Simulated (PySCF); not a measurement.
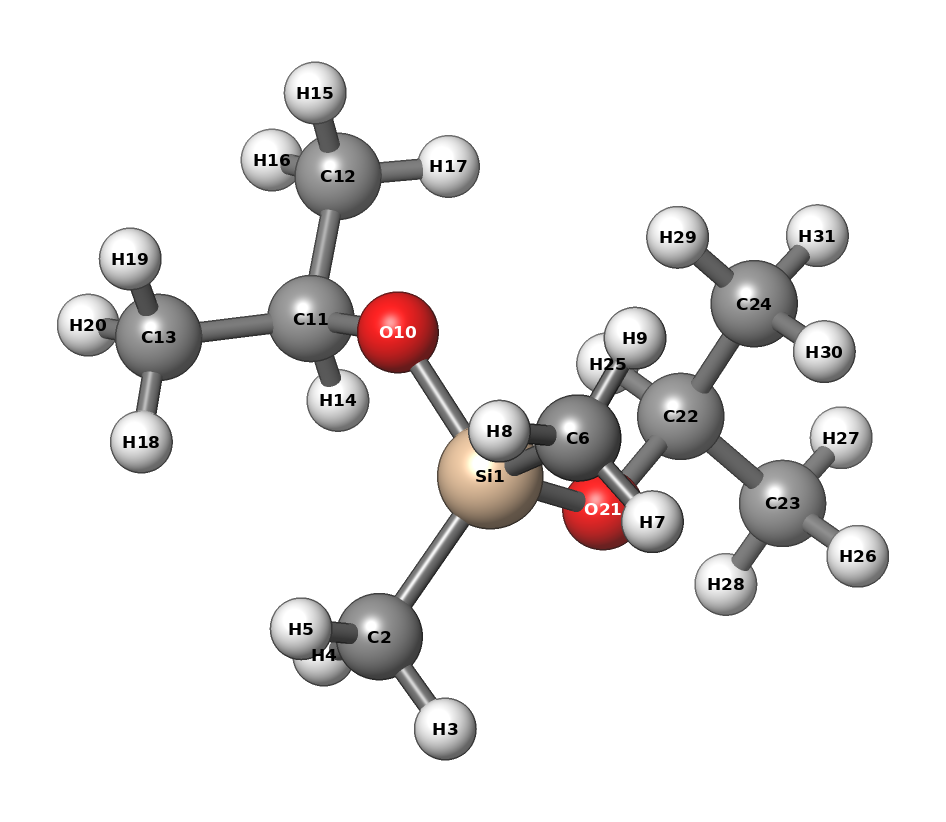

The computed structure is the end point of a PBE0-D3(BJ)/def2-SVP optimisation. No frequency run is at hand to confirm it as a minimum. Method: delta-SCF UKS SCAN, pcX-2 on the ionised atom (unc-x2c-TZVPall on a metal), pcseg-1 elsewhere, spin-free X2C (PySCF 2.14.0).

Give the core-electron binding energies (to vacuum; p and d levels without spin–orbit splitting) of Si1 1s, Si1 2p, C2 1s, O10 1s, C11 1s, C12 1s.

```tsv
atom	level	binding energy (eV)
Si1	1s	1846.8
Si1	2p	106.9
C2	1s	289.8
O10	1s	537.2
C11	1s	291.9
C12	1s	290.4
```

The PySCF run behind this (31 atoms in its input) needed 1.8 min (wall time) on 2 threads of AMD EPYC 7R43, with a peak memory of 1.8 GiB. The host was shared with other jobs.
